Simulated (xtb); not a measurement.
SiN2H4BrCl: geometry relaxation (part 1 of 3)

System: SiN2H4BrCl, SMILES N[Si](N)(Cl)Br.
Method: GFN2-xTB (xtb 6.7.1 later snapshot).

The geometry comes from this level: PBE0-D4/def2-TZVP.

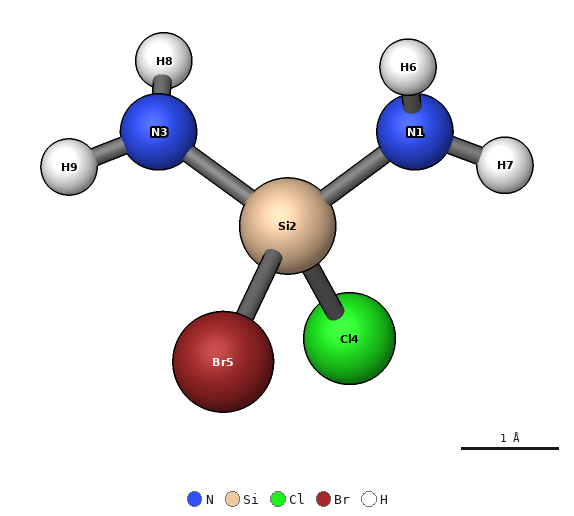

The structure as given in the input (ball-and-stick view, seen at a tilt; atoms are numbered from 1 in the order of the input).

Results in brief

- outcome: converged
- electrons treated: 32
- total energy: −18.366631 hartree
- dispersion energy: −0.007548 hartree
- basis functions: 42
- HOMO: −11.29 eV
- LUMO: −4.52 eV
- dipole moment: 5.63 D
- hardware: 1 thread of Arm Neoverse N1, 98 GiB of memory available, shared host
- peak memory: 0.072 GiB

Input (start.xyz)
```
9
BrClH4N2Si
N     -0.57150     1.27100    -0.47050
Si     0.23960    -0.20490    -0.32730
N     -0.03070    -0.83170     1.21780
Cl    -0.43750    -1.32670    -1.91150
Br     2.45730    -0.14810    -0.52650
H     -0.40270     2.00040     0.20360
H     -0.80430     1.63510    -1.37970
H     -0.97280    -0.94790     1.55560
H      0.61100    -1.49340     1.62140
```

Run as:
```bash
xtb -o vtight --gfn 2 -- start.xyz | tee start.out
```

Output
```
* xtb version 6.7.1
   ID    Z sym.   atoms
    1    7 N      1, 3
    2   14 Si     2
    3   17 Cl     4
    4   35 Br     5
    5    1 H      6-9

           -------------------------------------------------
          |                Calculation Setup                |
           -------------------------------------------------

          program call               : xtb -o vtight --gfn 2 -- start.xyz
          coordinate file            : start.xyz
          omp threads                :                     1

           -------------------------------------------------
          |                 G F N 2 - x T B                 |
           -------------------------------------------------

      * Hamiltonian:
        H0-scaling (s, p, d)           1.850000    2.230000    2.230000
        zeta-weighting                 0.500000
      * Dispersion:
        s8                             2.700000
        a1                             0.520000
        a2                             5.000000
        s9                             5.000000
      * Repulsion:
        kExp                           1.500000    1.000000
        rExp                           1.000000
      * Coulomb:
        alpha                          2.000000
        third order                    shell-resolved
        anisotropic                    true
        a3                             3.000000
        a5                             4.000000
        cn-shift                       1.200000
        cn-exp                         4.000000
        max-rad                        5.000000

          ...................................................
          :                      SETUP                      :
          :.................................................:
          :  # basis functions                  42          :
          :  # atomic orbitals                  39          :
          :  # shells                           17          :
          :  # electrons                        32          :
          :  max. iterations                   250          :
          :  Hamiltonian                  GFN2-xTB          :
          :  restarted?                      false          :
          :  GBSA solvation                  false          :
          :  PC potential                    false          :
          :  electronic temp.          300.0000000     K    :
          :  accuracy                    1.0000000          :
          :  -> integral cutoff          0.2500000E+02      :
          :  -> integral neglect         0.1000000E-07      :
          :  -> SCF convergence          0.1000000E-05 Eh   :
          :  -> wf. convergence          0.1000000E-03 e    :
          :  Broyden damping             0.4000000          :
          :  net charge                          0          :
          :  unpaired electrons                  0          :
          ...................................................

 iter      E             dE          RMSdq      gap      omega  full diag
   1    -18.4215920 -0.184216E+02  0.723E+00    6.37       0.0  T
   2    -18.4832910 -0.616990E-01  0.328E+00    6.85       1.0  T
   3    -18.4852263 -0.193531E-02  0.182E+00    7.18       1.0  T
   4    -18.4803106  0.491578E-02  0.174E+00    6.57       1.0  T
   5    -18.4944672 -0.141566E-01  0.915E-01    6.84       1.0  T
   6    -18.4954232 -0.956053E-03  0.665E-01    6.87       1.0  T
   7    -18.4960605 -0.637275E-03  0.340E-01    6.90       1.0  T
   8    -18.4961429 -0.824195E-04  0.188E-01    6.88       1.0  T
   9    -18.4962466 -0.103735E-03  0.109E-01    6.94       1.0  T
  10    -18.4963150 -0.683322E-04  0.496E-02    6.91       1.0  T
  11    -18.4963187 -0.375189E-05  0.278E-02    6.91       1.2  T
  12    -18.4963197 -0.972982E-06  0.205E-02    6.92       1.6  T
  13    -18.4963227 -0.300024E-05  0.458E-03    6.92       7.3  T
  14    -18.4963226  0.732849E-07  0.386E-03    6.92       8.6  T
  15    -18.4963228 -0.123861E-06  0.965E-04    6.92      34.6  T
  16    -18.4963228 -0.483769E-09  0.444E-04    6.92      75.1  T

   *** convergence criteria satisfied after 16 iterations ***

         #    Occupation            Energy/Eh            Energy/eV
      -------------------------------------------------------------
         1        2.0000           -1.0572198             -28.7684
       ...           ...                  ...                  ...
        10        2.0000           -0.4666876             -12.6992
        11        2.0000           -0.4393862             -11.9563
        12        2.0000           -0.4369883             -11.8911
        13        2.0000           -0.4287150             -11.6659
        14        2.0000           -0.4215687             -11.4715
        15        2.0000           -0.4199839             -11.4283
        16        2.0000           -0.4175806             -11.3629 (HOMO)
        17                         -0.1632647              -4.4427 (LUMO)
        18                         -0.1528370              -4.1589
        19                         -0.1418359              -3.8596
        20                         -0.1090228              -2.9667
        21                          0.0015294               0.0416
       ...                                ...                  ...
        39                          0.9797076              26.6592
      -------------------------------------------------------------
                  HL-Gap            0.2543160 Eh            6.9203 eV
             Fermi-level           -0.2904227 Eh           -7.9028 eV

 SCC (total)                   0 d,  0 h,  0 min,  0.013 sec
 SCC setup                      ...        0 min,  0.000 sec (  0.747%)
 Dispersion                     ...        0 min,  0.000 sec (  0.373%)
 classical contributions        ...        0 min,  0.000 sec (  0.077%)
 integral evaluation            ...        0 min,  0.002 sec ( 11.674%)
 iterations                     ...        0 min,  0.008 sec ( 63.961%)
 molecular gradient             ...        0 min,  0.003 sec ( 22.187%)
 printout                       ...        0 min,  0.000 sec (  0.877%)

         :::::::::::::::::::::::::::::::::::::::::::::::::::::
         ::                     SUMMARY                     ::
         :::::::::::::::::::::::::::::::::::::::::::::::::::::
         :: total energy             -18.365510013279 Eh    ::
         :: gradient norm              0.028246010812 Eh/a0 ::
         :: HOMO-LUMO gap              6.920289398229 eV    ::
         ::.................................................::
         :: SCC energy               -18.496312109792 Eh    ::
         :: -> isotropic ES            0.050815056420 Eh    ::
         :: -> anisotropic ES         -0.002821060176 Eh    ::
         :: -> anisotropic XC         -0.015429503711 Eh    ::
         :: -> dispersion             -0.007529913050 Eh    ::
         :: repulsion energy           0.130802096513 Eh    ::
         :: add. restraining           0.000000000000 Eh    ::
         :: total charge              -0.000000000000 e     ::
         :::::::::::::::::::::::::::::::::::::::::::::::::::::

      -----------------------------------------------------------
     |                   =====================                   |
     |                        A N C O P T                        |
     |                   =====================                   |
     |               Approximate Normal Coordinate               |
     |                Rational Function Optimizer                |
      -----------------------------------------------------------

          ...................................................
          :                      SETUP                      :
          :.................................................:
          :   optimization level         verytight          :
          :   max. optcycles                   200          :
          :   ANC micro-cycles                  20          :
          :   degrees of freedom                21          :
          :.................................................:
          :   RF solver                   davidson          :
          :   write xtbopt.log                true          :
          :   linear?                        false          :
          :   energy convergence         0.1000000E-06 Eh   :
          :   grad. convergence          0.2000000E-03 Eh/α :
          :   maximum RF displ.          1.0000000          :
          :   Hlow (freq-cutoff)         0.1000000E-01      :
          :   Hmax (freq-cutoff)         5.0000000          :
          :   S6 in model hess.         20.0000000          :
          ...................................................

generating ANC from exact Hessian ...
Using Lindh-Hessian (1995)
 Shifting diagonal of input Hessian by    7.6422142036604102E-003
 Lowest  eigenvalues of input Hessian
    0.000000    0.000000    0.000000    0.000000    0.000000    0.000000
    0.010000    0.012171    0.018301    0.018858    0.021280    0.024573
    0.028364    0.090932    0.106708    0.124754    0.144659    0.149293
 Highest eigenvalues
    0.654520    0.699869    1.420948    1.443951    1.605511    1.786969

........................................................................
.............................. CYCLE    1 ..............................
........................................................................

 iter      E             dE          RMSdq      gap      omega  full diag
   1    -18.4963228 -0.184963E+02  0.112E-04    6.92       0.0  T
   2    -18.4963228 -0.112372E-10  0.850E-05    6.92     392.3  T
   3    -18.4963228 -0.766320E-11  0.718E-05    6.92     464.1  T
     SCC iter.                  ...        0 min,  0.002 sec
     gradient                   ...        0 min,  0.003 sec
 * total energy  :   -18.3655100 Eh     change       -0.1158529E-08 Eh
   gradient norm :     0.0282458 Eh/α   predicted     0.0000000E+00 (-100.00%)
   displ. norm   :     0.2582660 α      lambda       -0.1875472E-02
   maximum displ.:     0.2363470 α      in ANC's #1, #3, #6, ...

........................................................................
.............................. CYCLE    2 ..............................
........................................................................

 iter      E             dE          RMSdq      gap      omega  full diag
   1    -18.4953585 -0.184954E+02  0.574E-01    6.71       0.0  T
   2    -18.4954377 -0.791955E-04  0.362E-01    6.68       1.0  T
   3    -18.4954488 -0.111284E-04  0.113E-01    6.67       1.0  T
   4    -18.4954510 -0.217368E-05  0.390E-02    6.67       1.0  T
   5    -18.4954515 -0.461471E-06  0.221E-02    6.67       1.5  T
   6    -18.4954524 -0.887245E-06  0.193E-02    6.67       1.7  T
   7    -18.4954534 -0.100902E-05  0.140E-02    6.67       2.4  T
   8    -18.4954540 -0.592065E-06  0.620E-03    6.67       5.4  T
   9    -18.4954541 -0.826986E-07  0.344E-03    6.67       9.7  T
  10    -18.4954541 -0.232013E-07  0.234E-03    6.67      14.3  T
  11    -18.4954541 -0.168866E-07  0.686E-04    6.67      48.6  T
  12    -18.4954541 -0.837744E-09  0.225E-04    6.67     148.3  T
     SCC iter.                  ...        0 min,  0.006 sec
     gradient                   ...        0 min,  0.003 sec
 * total energy  :   -18.3663803 Eh     change       -0.8703025E-03 Eh
   gradient norm :     0.0097010 Eh/α   predicted    -0.1000284E-02 (  14.94%)
   displ. norm   :     0.1360067 α      lambda       -0.5311561E-03
   maximum displ.:     0.1110355 α      in ANC's #1, #3, #2, ...

........................................................................
.............................. CYCLE    3 ..............................
........................................................................

 iter      E             dE          RMSdq      gap      omega  full diag
   1    -18.4955106 -0.184955E+02  0.231E-01    6.82       0.0  T
   2    -18.4955238 -0.131703E-04  0.166E-01    6.81       1.0  T
   3    -18.4955261 -0.235029E-05  0.594E-02    6.81       1.0  T
   4    -18.4955249  0.128141E-05  0.303E-02    6.80       1.1  T
   5    -18.4955287 -0.386641E-05  0.187E-02    6.80       1.8  T
   6    -18.4955294 -0.651496E-06  0.116E-02    6.80       2.9  T
   7    -18.4955296 -0.196446E-06  0.562E-03    6.80       5.9  T
   8    -18.4955296 -0.562283E-07  0.162E-03    6.80      20.6  T
   9    -18.4955296 -0.138006E-08  0.944E-04    6.80      35.3  T
  10    -18.4955296 -0.188522E-08  0.517E-04    6.80      64.5  T
     SCC iter.                  ...        0 min,  0.005 sec
     gradient                   ...        0 min,  0.003 sec
 * total energy  :   -18.3665813 Eh     change       -0.2009603E-03 Eh
   gradient norm :     0.0033679 Eh/α   predicted    -0.2704917E-03 (  34.60%)
   displ. norm   :     0.0377930 α      lambda       -0.7455474E-04
   maximum displ.:     0.0228995 α      in ANC's #3, #6, #7, ...

........................................................................
.............................. CYCLE    4 ..............................
........................................................................
```

Time and hardware: the xtb run behind this (9 atoms in its input) took 0.16 s on one thread of Arm Neoverse N1. The machine was shared with other jobs.
